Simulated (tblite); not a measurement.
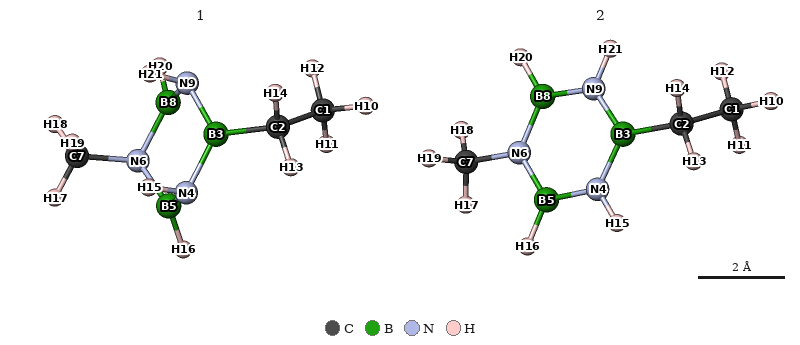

Two geometries of C3H12B3N3, drawn at one scale. One is the start of a relaxation, the other its converged end. A ball-and-stick model, seen at a tilt.

These are results of GFN2-xTB geometry optimisation, gas phase (tblite), not measurements. 

Which geometry has the lower energy?

Answer. Structure 2 is the relaxed one. The energy falls by 478.3 kJ/mol in 96 geometry steps. The atom that moves furthest after the best rigid fit is H15 (1.83 Å). By element the largest moves are H 1.83 Å, B 0.84 Å, N 0.82 Å, C 0.55 Å. Some distances before and after: N4–B5 1.542 → 1.417 Å, B3–N4 1.526 → 1.417 Å, N9–H21 1.048 → 1.009 Å, C1–H10 1.122 → 1.089 Å. Among the angles between lasting bonds that change: B3–N4–B5 105.7° → 123.4°, B3–N9–B8 107.9° → 123.5°, B3–N4–H15 106.9° → 118.5°.

The GFN2-xTB geometry optimisation behind this (21 atoms in its input) needed 1.1 s on one thread of Arm Neoverse N1, with a peak memory of 0.18 GiB. The host was shared, so the time is rough.
